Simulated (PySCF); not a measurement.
**C$_{4}$H$_{8}$F$_{2}$: NMR shielding calculation**

System: C$_{4}$H$_{8}$F$_{2}$.
Method: GIAO BP86/pcSseg-1 NMR shielding, non-relativistic, gas phase (PySCF 2.14.0).

Some settings of this run were made unusual or wrong on purpose. The geometry was changed on purpose from one at this level: GFN2-xTB, altered. Figures and captions count atoms from 1; the log counts them from 0 in places.

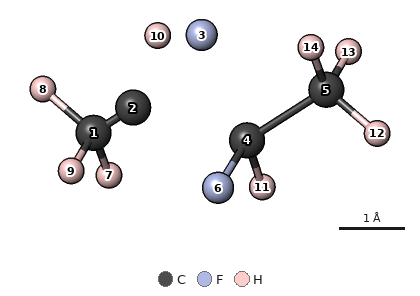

The structure as given in the input (ball-and-stick view, seen at a tilt; atoms are numbered from 1 in the order of the input). Sticks are drawn by distance; a stretched bond gets none, so the picture shows separate pieces. Bond lengths as drawn: C–C 0.76 to 1.52 Å, C–F 1.38 Å and C–H 1.09 to 1.10 Å.

Input file:
```
{"job": {"kind": "nmr", "xc": "BP86", "basis": "pcSseg-1", "pop": true, "scf": {"damp": 0.9, "max_cycle": 85}}, "charge": 0, "multiplicity": 1}
C     -1.933373     0.240040     0.258011
C     -1.201061     0.413356     0.361312
F     -0.126500     1.634586    -0.369664
C      0.469032    -0.586739     0.142936
C      1.933375    -0.240858     0.351596
F      0.124030    -1.635041     0.975464
H     -2.105357    -0.035181    -0.780036
H     -2.554986     1.097892     0.500250
H     -2.202858    -0.593200     0.900225
H     -0.284319     0.937748     1.488259
H      0.286094    -0.936673    -0.881274
H      2.556391    -1.096573     0.105402
H      2.201747     0.594355    -0.288181
H      2.104795     0.032500     1.390258
```

The first line tells a small driver script what to run in PySCF; the rest is the geometry in Å.

Run on 1 CPU thread, shared host.

Run as:
```bash
OMP_NUM_THREADS=1 python <driver script> task.json out
```

Log:
```
damping 0.90 in the first 6 cycles
final grid: 111016 points
cycle   1  E = -354.7528325338  dE =  2.445e+00  |g| = 1.672e+00  |ddm| = 3.820e+00
cycle   2  E = -355.0070011211  dE = -2.542e-01  |g| = 1.228e+00  |ddm| = 4.834e-01
cycle   3  E = -355.1403019907  dE = -1.333e-01  |g| = 9.125e-01  |ddm| = 3.873e-01
cycle   4  E = -355.2126118042  dE = -7.231e-02  |g| = 6.860e-01  |ddm| = 3.167e-01
cycle   5  E = -355.2525196684  dE = -3.991e-02  |g| = 5.218e-01  |ddm| = 2.556e-01
cycle   6  E = -355.1600714241  dE =  9.245e-02  |g| = 8.330e-01  |ddm| = 2.459e+00
cycle   7  E = -354.7568876167  dE =  4.032e-01  |g| = 1.663e+00  |ddm| = 3.278e+00
cycle   8  E = -355.2829030166  dE = -5.260e-01  |g| = 2.816e-01  |ddm| = 2.034e+00
cycle   9  E = -355.2924458534  dE = -9.543e-03  |g| = 2.036e-01  |ddm| = 9.091e-01
cycle  10  E = -355.3026687317  dE = -1.022e-02  |g| = 1.235e-01  |ddm| = 5.402e-01
cycle  11  E = -355.3058658636  dE = -3.197e-03  |g| = 4.380e-02  |ddm| = 2.432e-01
cycle  12  E = -355.3062737092  dE = -4.078e-04  |g| = 8.646e-03  |ddm| = 6.275e-02
cycle  13  E = -355.3062903899  dE = -1.668e-05  |g| = 3.190e-03  |ddm| = 1.520e-02
cycle  14  E = -355.3062924933  dE = -2.103e-06  |g| = 6.681e-04  |ddm| = 4.882e-03
cycle  15  E = -355.3062925349  dE = -4.167e-08  |g| = 2.258e-04  |ddm| = 1.114e-03
cycle  16  E = -355.3062925592  dE = -2.427e-08  |g| = 1.287e-04  |ddm| = 3.312e-04
cycle  17  E = -355.3062925647  dE = -5.527e-09  |g| = 1.765e-05  |ddm| = 2.983e-04
cycle  18  E = -355.3062925648  dE = -9.175e-11  |g| = 1.491e-05  |ddm| = 9.296e-05
converged SCF energy = -355.3062925648

GIAO shielding tensors (ppm)
atom      isotropic    diamagn.    paramagn.     s11        s22        s33       span
  0 C      152.550     252.443     -99.893     98.950    133.356    225.343    126.393
  1 C       16.278     269.403    -253.125    -81.187     59.770     70.250    151.437
  2 F     -111.113     482.346    -593.459   -497.259   -265.028    428.949    926.208
  3 C       31.007     247.850    -216.843     -5.577     24.028     74.569     80.146
  4 C      156.185     248.441     -92.256    133.906    155.537    179.113     45.208
  5 F      316.986     475.323    -158.338    246.736    316.128    388.094    141.357
  6 H       21.015      20.744       0.272     13.351     19.555     30.139     16.788
  7 H       20.453      21.780      -1.327     10.814     18.840     31.704     20.890
  8 H       20.597      21.731      -1.134     17.248     19.393     25.150      7.902
  9 H       18.745      27.442      -8.697     17.366     18.248     20.620      3.254
 10 H       27.361      31.673      -4.312     24.492     26.189     31.403      6.911
 11 H       29.878      28.468       1.410     26.678     27.708     35.248      8.569
 12 H       29.419      30.192      -0.772     25.648     28.511     34.098      8.450
 13 H       29.839      30.057      -0.218     27.123     28.178     34.215      7.092
```

What the run reported:

- outcome: converged
- total energy: −355.306293 hartree
- HOMO: −4.65 eV
- LUMO: −2.59 eV
- dipole moment: 3.01 D
- isotropic shielding, C: 16.3 to 156.2 ppm
- isotropic shielding, F: −111.1 to 317.0 ppm
- isotropic shielding, H: 18.7 to 29.9 ppm
- wall time: 28 s
- peak memory: 0.64 GiB

What went wrong:

Some settings of this run were drawn to be unusual or wrong. It converged; results that depend on the unusual settings are not reference values.

Hardware used: one thread of Intel Xeon Platinum 8488C. The machine was shared with other jobs.
